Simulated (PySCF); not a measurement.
**Spin–spin coupling calculation, with input and output: C5H5NO2**

The run: spin–spin coupling calculation of C5H5NO2 (1-cyanovinyl acetate), SMILES C=C(C#N)OC(C)=O. Method and program: B3LYP/pcseg-1 H:pcJ-1 indirect spin-spin coupling, non-relativistic, gas phase (PySCF 2.14.0).

The geometry comes from this level: GFN2-xTB, MD frame at 9600 fs, 300 K.

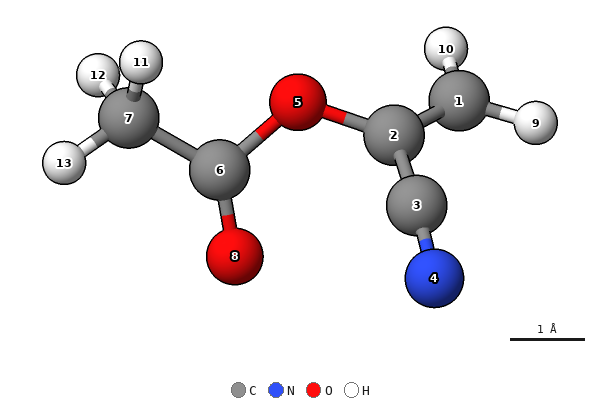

Fig. 1: The structure as given in the input (ball-and-stick view, seen at a tilt; atoms are numbered from 1 in the order of the input). Bond lengths as drawn: C–C 1.34 to 1.44 Å, C–H 1.06 to 1.12 Å, C–N 1.15 Å and C–O 1.20 to 1.40 Å.

**Input file**
```
{"job": {"kind": "j", "xc": "B3LYP", "basis": {"default": "pcseg-1", "H": "pcJ-1"}, "nuclei": ["H"]}, "charge": 0, "multiplicity": 1}
C      1.248492    -5.579120    -1.259731
C      2.002919    -4.790737    -2.040004
C      1.538747    -4.122106    -3.215613
N      1.187219    -3.910514    -4.292736
O      3.326110    -4.617582    -1.706550
C      4.327377    -4.832155    -2.661890
C      5.563201    -4.285246    -2.168681
O      4.072441    -5.346709    -3.712708
H      0.183173    -5.566686    -1.513394
H      1.548304    -6.118282    -0.373348
H      5.367137    -3.382479    -1.649337
H      6.097360    -4.900373    -1.404658
H      6.368437    -4.160310    -2.894969
```

The first line tells a small driver script what to run in PySCF; the rest is the geometry in Å.

Machine: 1 CPU thread, shared host.

Launched with:
```bash
OMP_NUM_THREADS=1 python <driver script> task.json out
```

**What the program printed**
```
coarse grid: 11768 points
cycle   1  E = -398.3517169000  dE =  1.373e+00  |g| = 9.694e-01  |ddm| = 3.731e+00
cycle   2  E = -397.6554460066  dE =  6.963e-01  |g| = 2.091e+00  |ddm| = 2.536e+00
cycle   3  E = -398.5181960538  dE = -8.628e-01  |g| = 3.606e-01  |ddm| = 1.922e+00
cycle   4  E = -398.5427881878  dE = -2.459e-02  |g| = 1.116e-01  |ddm| = 3.521e-01
cycle   5  E = -398.5448315034  dE = -2.043e-03  |g| = 4.631e-02  |ddm| = 1.086e-01
cycle   6  E = -398.5452282228  dE = -3.967e-04  |g| = 1.855e-02  |ddm| = 4.307e-02
cycle   7  E = -398.5452978756  dE = -6.965e-05  |g| = 4.142e-03  |ddm| = 1.604e-02
cycle   8  E = -398.5453012453  dE = -3.370e-06  |g| = 9.632e-04  |ddm| = 3.771e-03
final grid: 116312 points
cycle   9  E = -398.6283466268  dE = -2.296e-05  |g| = 6.866e-03  |ddm| = 1.972e-02
cycle  10  E = -398.6283286560  dE =  1.797e-05  |g| = 1.167e-02  |ddm| = 1.333e-02
cycle  11  E = -398.6283563737  dE = -2.772e-05  |g| = 1.831e-03  |ddm| = 9.268e-03
cycle  12  E = -398.6283570314  dE = -6.577e-07  |g| = 4.981e-04  |ddm| = 1.672e-03
cycle  13  E = -398.6283570769  dE = -4.549e-08  |g| = 1.638e-04  |ddm| = 4.891e-04
cycle  14  E = -398.6283570814  dE = -4.530e-09  |g| = 9.179e-05  |ddm| = 1.816e-04
cycle  15  E = -398.6283570831  dE = -1.633e-09  |g| = 2.123e-05  |ddm| = 7.653e-05
cycle  16  E = -398.6283570832  dE = -8.674e-11  |g| = 7.245e-06  |ddm| = 2.123e-05
```

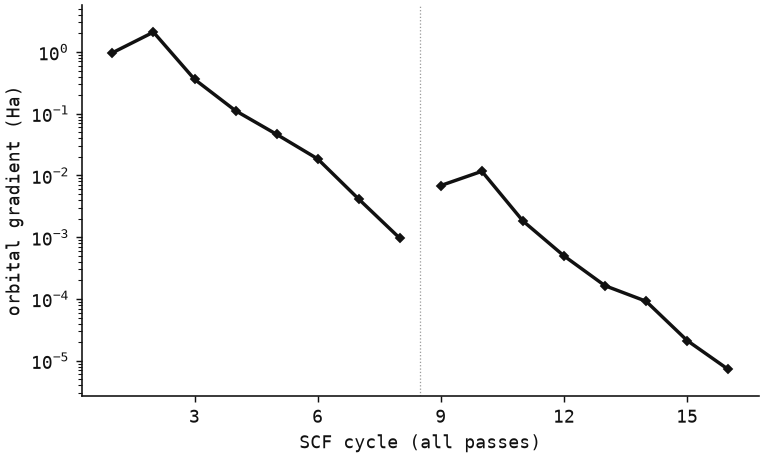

Fig. 2: Convergence of the self-consistent field: orbital gradient against the SCF cycle. The dotted line marks the change from a coarse to the final integration grid. The first 8 cycles use a coarse grid, the final grid takes over at cycle 9, and the field converges after 16 cycles in all.

```
converged SCF energy = -398.6283570832

Indirect spin-spin couplings (Hz)
  i      j    bonds     total        FC       PSO       DSO        SD
  8 H    9 H    2     -4.529    -3.787     2.654    -3.396         -
  8 H   10 H    6     -0.222     0.113     0.637    -0.972         -
  8 H   11 H    6     -0.380    -0.048     0.625    -0.956         -
  9 H   10 H    6     -0.210    -0.027     0.360    -0.543         -
  9 H   12 H    6     -0.202     0.104     0.634    -0.941         -
 10 H   11 H    2    -24.498   -24.349     1.851    -1.999         -
 10 H   12 H    2    -10.730   -10.137     2.330    -2.923         -
 11 H   12 H    2    -25.742   -25.686     1.650    -1.706         -
```

**Results in brief**

- outcome: converged
- total energy: −398.628357 hartree
- HOMO: −7.74 eV
- LUMO: −1.89 eV
- dipole moment: 4.78 D
- wall time: 15 s
- peak memory: 0.8 GiB

Hardware: one thread of Arm Neoverse V2. The machine was shared with other jobs.
